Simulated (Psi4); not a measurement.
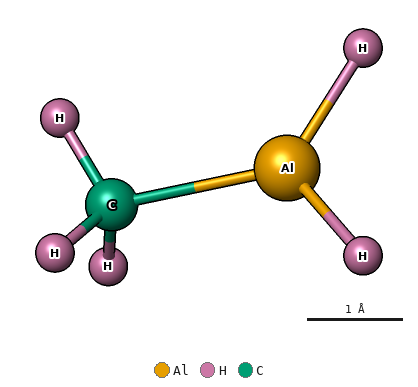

Fig. 1: The structure (ball-and-stick view, seen at a tilt). Sticks mark near contacts. Bond lengths as drawn: Al–C 1.98 Å, Al–H 1.55 Å and C–H 1.10 Å.

**CH5Al: property calculation**

CH5Al, SMILES [H][Al]([H])[CH3], set up with HCTH/407/cc-pVQZ, UKS (Psi4 1.11).

The geometry comes from this level: GFN2-xTB.

Input (calc.py):
```python
import psi4

psi4.set_memory(1600000000)
psi4.set_num_threads(1)
psi4.core.set_output_file('run.log', False)

with open('ch5al.xyz') as f:
    atoms = ''.join(f.readlines()[2:])
molecule = psi4.geometry('0 1\n' + atoms + 'symmetry d2h')

options = {'basis': 'cc-pVQZ', 'reference': 'uks', 'scf_type': 'df'}
psi4.set_options(options)

energy_value, wavefunction = psi4.energy("HCTH407", return_wfn=True)
psi4.oeprop(wavefunction, "QUADRUPOLE", "MULTIPOLE(3)", "LOWDIN_CHARGES", "MBIS_CHARGES")
print(f'total energy {energy_value:.8f} hartree = {energy_value * 27.211386:.5f} eV')
```

File ch5al.xyz:
```
7
CH5Al
Al     0.532240     0.925980    -0.002840
H      2.079610     1.030730     0.039470
H     -0.157080     2.315610    -0.032820
C     -0.456800    -0.794540    -0.002750
H     -0.578610    -1.223840    -1.005100
H     -1.469240    -0.690290     0.408830
H      0.049890    -1.563640     0.595200
```

Hardware: 1 thread of Intel Xeon (Granite Rapids), 64 GiB of memory available, shared host.

Launch command:
```bash
python calc.py
```

The program's output:
```
RuntimeError:
Fatal Error: User specified point group (D2h) is not a subgroup of the highest detected point group (C1). If this is because the symmetry increased, try to start the calculation again from the last geometry, after checking any symmetry-dependent input, such as DOCC.
```

Outcome:

```csv
quantity,value
outcome,refused by the program
```

Some settings of this run were drawn to be unusual or wrong (symmetry set to d2h (from auto)). The program refused the input: “Fatal Error: User specified point group (D2h) is not a subgroup of the highest detected point group (C1). If this is because the symmetry increased, try to start the calculation again from the last geometry, after checking any symmetry-dependent input, such as DOCC.”

Cost: the Psi4 run behind this (7 atoms in its input) lasted 0.7 s of wall time on one thread of Intel Xeon 6975P-C (Granite Rapids). The machine was shared with other jobs, which can slow a run.
